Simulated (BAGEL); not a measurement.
**A workflow on quartet CH4NO**

Wanted: a series of 9 runs (UHF/cc-pVDZ, UHF/aug-cc-pVDZ, UHF/d-aug-cc-pVDZ, UHF/cc-pVTZ, UHF/aug-cc-pVTZ) of CH4NO. 

The results are computed with BAGEL 1.2.2.

5 further runs of the same task are left out: 5 set aside as unsound or not needed.

### 1 The molecule

CH4NO: 7 atoms, total charge 0, spin state quartet. As SMILES of the parent species, `CN[O]`. Geometry: relaxed at GFN2-xTB. That shape belongs to the parent species and isn't relaxed for this state.

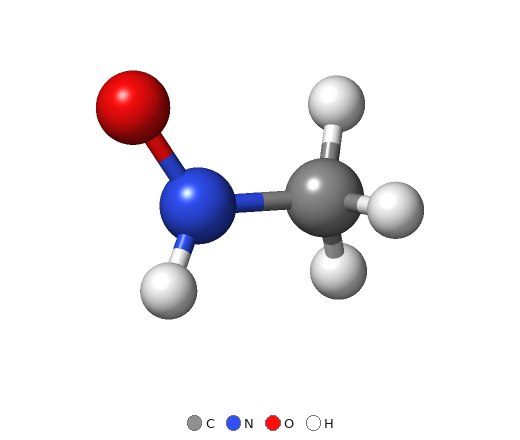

The structure, seen from a chosen angle (carbon grey, nitrogen blue, oxygen red, hydrogen white).

### 2 A single-point energy at UHF/cc-pVDZ (density fitting with tzvpp-jkfit, property spin gap) (run 1)

The input, hf.json:

```json
{ "bagel" : [

{
  "title" : "molecule",
  "basis" : "cc-pvdz.json",
  "df_basis" : "tzvpp-jkfit",
  "angstrom" : true,
  "geometry" : [
    { "atom" : "C", "xyz" : [    0.325120,    0.313760,   -0.429440 ] },
    { "atom" : "N", "xyz" : [   -0.331860,   -0.473290,    0.571570 ] },
    { "atom" : "O", "xyz" : [   -1.506630,   -0.939540,    0.409460 ] },
    { "atom" : "H", "xyz" : [    0.223300,    1.385940,   -0.226040 ] },
    { "atom" : "H", "xyz" : [   -0.134590,    0.093780,   -1.391340 ] },
    { "atom" : "H", "xyz" : [    1.386710,    0.063100,   -0.455700 ] },
    { "atom" : "H", "xyz" : [    0.037950,   -0.443760,    1.521490 ] }
  ]
},
{
  "title" : "uhf",
  "nopen" : 3
},
{
  "title" : "print",
  "file" : "orbitals.molden",
  "orbitals" : true
}

]}
```

The basis set cc-pVDZ is read from a file made from the Basis Set Exchange's data (not shown).

Command:

```
$ BAGEL_NUM_THREADS=1 BAGEL hf.json > hf.out
```

Log:

```text
* using 1 threads per process

  ===============================================================
  ===============================================================

  *** Geometry ***

  { "atom" : "C", "xyz" : [      0.614388,      0.592920,     -0.811524 ] },
  { "atom" : "N", "xyz" : [     -0.627125,     -0.894388,      1.080111 ] },
  { "atom" : "O", "xyz" : [     -2.847118,     -1.775473,      0.773767 ] },
  { "atom" : "H", "xyz" : [      0.421976,      2.619047,     -0.427154 ] },
  { "atom" : "H", "xyz" : [     -0.254338,      0.177219,     -2.629252 ] },
  { "atom" : "H", "xyz" : [      2.620502,      0.119242,     -0.861148 ] },
  { "atom" : "H", "xyz" : [      0.071715,     -0.838585,      2.875199 ] },

  Number of auxiliary basis functions:      301

  Since a DF basis is specified, we compute 2- and 3-index integrals:
    o Being stored without compression. Storage requirement is 0.009 GB

  Number of basis functions:       62
  Number of electrons      :       25

    * METHOD: MOLECULE                             0.20

  *** Open-shell HF ***

  === Nuclear Repulsion ===
    76.7944184659

      * DIIS with orbital gradients will be used.

  === UHF iteration (cc-pvdz.json) ===
      0       -169.05447013          0.02522947           0.08
      1       -169.16253626          0.01197642           0.09
      2       -169.18909334          0.00483071           0.07
      3       -169.19784541          0.00314872           0.08
      4       -169.20302670          0.00092559           0.09
      5       -169.20395967          0.00052996           0.07
      6       -169.20421008          0.00028665           0.07
      7       -169.20433299          0.00014469           0.07
      8       -169.20436161          0.00006550           0.07
      9       -169.20436617          0.00004626           0.07
     10       -169.20436828          0.00003613           0.08
     11       -169.20436981          0.00002681           0.09
     12       -169.20437074          0.00001956           0.09
     13       -169.20437123          0.00001324           0.10
     14       -169.20437157          0.00000676           0.08
     15       -169.20437163          0.00000337           0.08
     16       -169.20437164          0.00000167           0.09
     17       -169.20437164          0.00000100           0.08
     18       -169.20437164          0.00000061           0.09
     19       -169.20437164          0.00000037           0.09
     20       -169.20437164          0.00000021           0.08
     21       -169.20437164          0.00000012           0.08
     22       -169.20437164          0.00000005           0.09
     23       -169.20437164          0.00000001           0.09
     24       -169.20437164          0.00000001           0.08
    * SCF iteration converged.

    * S^2 (UHF) is 3.7681

    * Permanent dipole moment:
           (    0.186856,    -0.389136,     1.862387) a.u.

    * METHOD: UHF                                  2.23

    * METHOD: PRINT                                0.01

  ===============================================================
```

It took 2.9 s on 1 thread of Intel Xeon at 2.50GHz (Skylake/Cascade Lake), shared host; peak memory 0.08 GiB.

### 3 The doublet: the energy at UHF/aug-cc-pVDZ (density fitting with tzvpp-jkfit, property spin gap) (run 2)

The input, job.json:

```json
{ "bagel" : [

{
  "title" : "molecule",
  "basis" : "aug-cc-pvdz.json",
  "df_basis" : "tzvpp-jkfit",
  "angstrom" : true,
  "geometry" : [
    { "atom" : "C", "xyz" : [       0.325120,       0.313760,      -0.429440 ] },
    { "atom" : "N", "xyz" : [      -0.331860,      -0.473290,       0.571570 ] },
    { "atom" : "O", "xyz" : [      -1.506630,      -0.939540,       0.409460 ] },
    { "atom" : "H", "xyz" : [       0.223300,       1.385940,      -0.226040 ] },
    { "atom" : "H", "xyz" : [      -0.134590,       0.093780,      -1.391340 ] },
    { "atom" : "H", "xyz" : [       1.386710,       0.063100,      -0.455700 ] },
    { "atom" : "H", "xyz" : [       0.037950,      -0.443760,       1.521490 ] }
  ]
},

{ "title" : "uhf", "nopen" : 1 },

{ "title" : "print", "file" : "orbitals.molden", "orbitals" : true }

]}
```

The basis set aug-cc-pVDZ is read from a file made from the Basis Set Exchange's data (not shown).

Command:

```
$ BAGEL_NUM_THREADS=1 BAGEL job.json > job.out
```

Log:

```text
* using 1 threads per process

  ===============================================================
  ===============================================================

  *** Geometry ***

  { "atom" : "C", "xyz" : [      0.614388,      0.592920,     -0.811524 ] },
  { "atom" : "N", "xyz" : [     -0.627125,     -0.894388,      1.080111 ] },
  { "atom" : "O", "xyz" : [     -2.847118,     -1.775473,      0.773767 ] },
  { "atom" : "H", "xyz" : [      0.421976,      2.619047,     -0.427154 ] },
  { "atom" : "H", "xyz" : [     -0.254338,      0.177219,     -2.629252 ] },
  { "atom" : "H", "xyz" : [      2.620502,      0.119242,     -0.861148 ] },
  { "atom" : "H", "xyz" : [      0.071715,     -0.838585,      2.875199 ] },

  Number of auxiliary basis functions:      301

  Since a DF basis is specified, we compute 2- and 3-index integrals:
    o Being stored without compression. Storage requirement is 0.027 GB

  Number of basis functions:      105
  Number of electrons      :       25

    * METHOD: MOLECULE                             0.30

  *** Open-shell HF ***

  === Nuclear Repulsion ===
    76.7944184659

      * DIIS with orbital gradients will be used.

  === UHF iteration (aug-cc-pvdz.json) ===
      0       -169.21687561          0.03599597           0.15
      1       -169.40395437          0.02029734           0.18
      2       -169.44182042          0.00835081           0.16
      3       -169.45201620          0.00160317           0.17
      4       -169.45333652          0.00082022           0.14
      5       -169.45389330          0.00069269           0.15
      6       -169.45453621          0.00044938           0.16
      7       -169.45493184          0.00029809           0.19
      8       -169.45510203          0.00008052           0.16
      9       -169.45511981          0.00003176           0.16
     10       -169.45512365          0.00001342           0.18
     11       -169.45512557          0.00000855           0.19
     12       -169.45512635          0.00000442           0.19
     13       -169.45512677          0.00000222           0.19
     14       -169.45512681          0.00000105           0.18
     15       -169.45512681          0.00000069           0.18
     16       -169.45512682          0.00000034           0.17
     17       -169.45512682          0.00000026           0.18
     18       -169.45512682          0.00000022           0.19
     19       -169.45512682          0.00000015           0.17
     20       -169.45512682          0.00000008           0.15
     21       -169.45512682          0.00000007           0.16
     22       -169.45512682          0.00000006           0.17
     23       -169.45512682          0.00000005           0.16
     24       -169.45512682          0.00000003           0.18
     25       -169.45512682          0.00000002           0.19
     26       -169.45512682          0.00000002           0.22
     27       -169.45512682          0.00000001           0.19
     28       -169.45512682          0.00000001           0.17
    * SCF iteration converged.

    * S^2 (UHF) is 0.7719

    * Permanent dipole moment:
           (   -1.055804,    -0.609103,    -0.110665) a.u.

    * METHOD: UHF                                  5.32

    * METHOD: PRINT                                0.01

  ===============================================================
```

It took 6.3 s on 1 thread of Intel Xeon at 2.50GHz (Skylake/Cascade Lake), shared host; peak memory 0.088 GiB.

Runs 3 to 7 aren't shown in full; the table further down has their settings and results.

### 4 The doublet: a single-point energy at UHF/aug-cc-pVTZ (density fitting with tzvpp-jkfit, property spin gap) (run 8)

The input, calc.json:

```json
{ "bagel": [

{
  "title": "molecule",
  "basis": "aug-cc-pvtz.json",
  "df_basis": "tzvpp-jkfit",
  "angstrom": true,
  "geometry": [
    { "atom": "C", "xyz": [    0.325120,    0.313760,   -0.429440 ] },
    { "atom": "N", "xyz": [   -0.331860,   -0.473290,    0.571570 ] },
    { "atom": "O", "xyz": [   -1.506630,   -0.939540,    0.409460 ] },
    { "atom": "H", "xyz": [    0.223300,    1.385940,   -0.226040 ] },
    { "atom": "H", "xyz": [   -0.134590,    0.093780,   -1.391340 ] },
    { "atom": "H", "xyz": [    1.386710,    0.063100,   -0.455700 ] },
    { "atom": "H", "xyz": [    0.037950,   -0.443760,    1.521490 ] }
  ]
},
{
  "title": "uhf",
  "nopen": 1
},
{
  "title": "print",
  "file": "orbitals.molden",
  "orbitals": true
}

]}
```

The basis set aug-cc-pVTZ is read from a file made from the Basis Set Exchange's data (not shown).

Command:

```
$ BAGEL_NUM_THREADS=1 BAGEL calc.json > calc.out
```

Log:

```text
* using 1 threads per process

  ===============================================================
  ===============================================================

  *** Geometry ***

  { "atom" : "C", "xyz" : [      0.614388,      0.592920,     -0.811524 ] },
  { "atom" : "N", "xyz" : [     -0.627125,     -0.894388,      1.080111 ] },
  { "atom" : "O", "xyz" : [     -2.847118,     -1.775473,      0.773767 ] },
  { "atom" : "H", "xyz" : [      0.421976,      2.619047,     -0.427154 ] },
  { "atom" : "H", "xyz" : [     -0.254338,      0.177219,     -2.629252 ] },
  { "atom" : "H", "xyz" : [      2.620502,      0.119242,     -0.861148 ] },
  { "atom" : "H", "xyz" : [      0.071715,     -0.838585,      2.875199 ] },

  Number of auxiliary basis functions:      301

  Since a DF basis is specified, we compute 2- and 3-index integrals:
    o Being stored without compression. Storage requirement is 0.127 GB

  Number of basis functions:      230
  Number of electrons      :       25

    * METHOD: MOLECULE                             1.02

  *** Open-shell HF ***

  === Nuclear Repulsion ===
    76.7944184659

      * DIIS with orbital gradients will be used.

  === UHF iteration (aug-cc-pvtz.json) ===
      0       -169.07252683          0.04551935           0.49
      1       -169.40250258          0.02478821           0.57
      2       -169.46485939          0.01279207           0.71
      3       -169.49339941          0.00203024           0.68
      4       -169.49485185          0.00092110           0.64
      5       -169.49534041          0.00035363           0.59
      6       -169.49557707          0.00025281           0.71
      7       -169.49574758          0.00015129           0.65
      8       -169.49583164          0.00005806           0.67
      9       -169.49584575          0.00001778           0.64
     10       -169.49584840          0.00001068           0.65
     11       -169.49584968          0.00000607           0.56
     12       -169.49585015          0.00000361           0.55
     13       -169.49585027          0.00000226           0.58
     14       -169.49585030          0.00000149           0.56
     15       -169.49585031          0.00000086           0.65
     16       -169.49585031          0.00000059           0.66
     17       -169.49585032          0.00000046           0.72
     18       -169.49585032          0.00000031           0.66
     19       -169.49585032          0.00000015           0.64
     20       -169.49585032          0.00000009           0.60
     21       -169.49585032          0.00000008           0.61
     22       -169.49585032          0.00000006           0.63
     23       -169.49585032          0.00000004           0.56
     24       -169.49585032          0.00000003           0.62
     25       -169.49585032          0.00000002           0.60
     26       -169.49585032          0.00000001           0.59
     27       -169.49585032          0.00000001           0.60
    * SCF iteration converged.

    * S^2 (UHF) is 0.7725

    * Permanent dipole moment:
           (   -1.040546,    -0.601607,    -0.110743) a.u.

    * METHOD: UHF                                 18.22

    * METHOD: PRINT                                0.12

  ===============================================================
```

It took 20 s on 1 thread of Intel Xeon at 2.50GHz (Skylake/Cascade Lake), shared host; peak memory 0.21 GiB.

### 5 A single-point energy at UHF/aug-cc-pVTZ (density fitting with tzvpp-jkfit, property spin gap) (run 9)

The input, input.json:

```json
{ "bagel" : [

{
  "title" : "molecule",
  "basis" : "aug-cc-pvtz.json",
  "df_basis" : "tzvpp-jkfit",
  "angstrom" : true,
  "geometry" : [
    { "atom" : "C", "xyz" : [    0.325120,    0.313760,   -0.429440 ] },
    { "atom" : "N", "xyz" : [   -0.331860,   -0.473290,    0.571570 ] },
    { "atom" : "O", "xyz" : [   -1.506630,   -0.939540,    0.409460 ] },
    { "atom" : "H", "xyz" : [    0.223300,    1.385940,   -0.226040 ] },
    { "atom" : "H", "xyz" : [   -0.134590,    0.093780,   -1.391340 ] },
    { "atom" : "H", "xyz" : [    1.386710,    0.063100,   -0.455700 ] },
    { "atom" : "H", "xyz" : [    0.037950,   -0.443760,    1.521490 ] }
  ]
},
{ "title" : "uhf", "nopen" : 3 },
{ "title" : "print", "file" : "orbitals.molden", "orbitals" : true }

]}
```

The basis set aug-cc-pVTZ is read from a file made from the Basis Set Exchange's data (not shown).

Command:

```
$ BAGEL_NUM_THREADS=1 BAGEL input.json > input.out
```

Log:

```text
* using 1 threads per process

  ===============================================================
  ===============================================================

  *** Geometry ***

  { "atom" : "C", "xyz" : [      0.614388,      0.592920,     -0.811524 ] },
  { "atom" : "N", "xyz" : [     -0.627125,     -0.894388,      1.080111 ] },
  { "atom" : "O", "xyz" : [     -2.847118,     -1.775473,      0.773767 ] },
  { "atom" : "H", "xyz" : [      0.421976,      2.619047,     -0.427154 ] },
  { "atom" : "H", "xyz" : [     -0.254338,      0.177219,     -2.629252 ] },
  { "atom" : "H", "xyz" : [      2.620502,      0.119242,     -0.861148 ] },
  { "atom" : "H", "xyz" : [      0.071715,     -0.838585,      2.875199 ] },

  Number of auxiliary basis functions:      301

  Since a DF basis is specified, we compute 2- and 3-index integrals:
    o Being stored without compression. Storage requirement is 0.127 GB

  Number of basis functions:      230
  Number of electrons      :       25

    * METHOD: MOLECULE                             1.01

  *** Open-shell HF ***

  === Nuclear Repulsion ===
    76.7944184659

      * DIIS with orbital gradients will be used.

  === UHF iteration (aug-cc-pvtz.json) ===
      0       -168.56464442          0.05496864           0.53
      1       -168.85536218          0.05021814           0.61
      2       -169.00776734          0.03461405           0.64
      3       -169.28443309          0.00498920           0.62
      4       -169.29767977          0.00216105           0.61
      5       -169.30227991          0.00095582           0.61
      6       -169.30433641          0.00044760           0.59
      7       -169.30498515          0.00025909           0.59
      8       -169.30525798          0.00011342           0.58
      9       -169.30530471          0.00004614           0.62
     10       -169.30531111          0.00002436           0.63
     11       -169.30531283          0.00001930           0.57
     12       -169.30531397          0.00001169           0.63
     13       -169.30531448          0.00000770           0.64
     14       -169.30531469          0.00000588           0.62
     15       -169.30531485          0.00000428           0.65
     16       -169.30531494          0.00000276           0.56
     17       -169.30531497          0.00000198           0.54
     18       -169.30531499          0.00000109           0.56
     19       -169.30531500          0.00000053           0.60
     20       -169.30531500          0.00000031           0.47
     21       -169.30531500          0.00000019           0.52
     22       -169.30531500          0.00000012           0.56
     23       -169.30531500          0.00000008           0.65
     24       -169.30531500          0.00000007           0.52
     25       -169.30531500          0.00000005           0.51
     26       -169.30531500          0.00000003           0.48
     27       -169.30531500          0.00000002           0.63
     28       -169.30531500          0.00000001           0.62
     29       -169.30531500          0.00000001           0.56
    * SCF iteration converged.

    * S^2 (UHF) is 3.7728

    * Permanent dipole moment:
           (    0.758071,    -0.299263,     2.901198) a.u.

    * METHOD: UHF                                 18.34

    * METHOD: PRINT                                0.09

  ===============================================================
```

Wall time 20 s (1 thread of Intel Xeon at 2.50GHz (Skylake/Cascade Lake), shared host); peak memory 0.21 GiB.

### 6 All runs side by side

| run | level | partner | energy (Eh) | dipole moment (D) | ⟨S²⟩ | wall time |
| --- | --- | --- | --- | --- | --- | --- |
| 1 | UHF/cc-pVDZ (density fitting with tzvpp-jkfit, property spin gap) | other spin | -169.204372 | 4.86 | 3.768 | 2.9 s |
| 2 | UHF/aug-cc-pVDZ (density fitting with tzvpp-jkfit, property spin gap) | base | -169.455127 | 3.11 | 0.772 | 6.3 s |
| 3 | UHF/aug-cc-pVDZ (density fitting with tzvpp-jkfit, property spin gap) | other spin | -169.263171 | 7.55 | 3.772 | 6.3 s |
| 4 | UHF/d-aug-cc-pVDZ (density fitting with tzvpp-jkfit, property spin gap) | base | -169.455657 | 3.11 | 0.772 | 8.4 s |
| 5 | UHF/d-aug-cc-pVDZ (density fitting with tzvpp-jkfit, property spin gap) | other spin | -169.264293 | 7.79 | 3.772 | 9.9 s |
| 6 | UHF/cc-pVTZ (density fitting with tzvpp-jkfit, property spin gap) | base | -169.492493 | 3.00 | 0.769 | 9 s |
| 7 | UHF/cc-pVTZ (density fitting with tzvpp-jkfit, property spin gap) | other spin | -169.273296 | 5.42 | 3.772 | 9.3 s |
| 8 | UHF/aug-cc-pVTZ (density fitting with tzvpp-jkfit, property spin gap) | base | -169.495850 | 3.07 | 0.772 | 20 s |
| 9 | UHF/aug-cc-pVTZ (density fitting with tzvpp-jkfit, property spin gap) | other spin | -169.305315 | 7.66 | 3.773 | 20 s |

### 7 Summary of results

```
                                                           quantity          value
                               run 9, UHF/aug-cc-pVTZ: total energy  -169.30532 Eh
                              run 9, UHF/aug-cc-pVTZ: dipole moment         7.66 D
                                       run 9, UHF/aug-cc-pVTZ: ⟨S²⟩          3.773
  vertical energy of the quartet above the doublet, UHF/aug-cc-pVDZ       5.223 eV
vertical energy of the quartet above the doublet, UHF/d-aug-cc-pVDZ       5.207 eV
      vertical energy of the quartet above the doublet, UHF/cc-pVTZ       5.965 eV
  vertical energy of the quartet above the doublet, UHF/aug-cc-pVTZ       5.185 eV
```

**Reading.** At UHF/aug-cc-pVDZ: at this shape the quartet lies 5.22 eV (504 kJ/mol) above the doublet. At UHF/d-aug-cc-pVDZ: at this shape the quartet lies 5.21 eV (502 kJ/mol) above the doublet. At UHF/cc-pVTZ: at this shape the quartet lies 5.96 eV (576 kJ/mol) above the doublet. At UHF/aug-cc-pVTZ: at this shape the quartet lies 5.18 eV (120 kcal/mol) above the doublet. Over runs 1, 3, 5, 7, 9 the dipole moment (its size) runs from 4.86 D (UHF/cc-pVDZ) to 7.79 D (UHF/d-aug-cc-pVDZ). All runs together took 92 s, the longest 20 s.
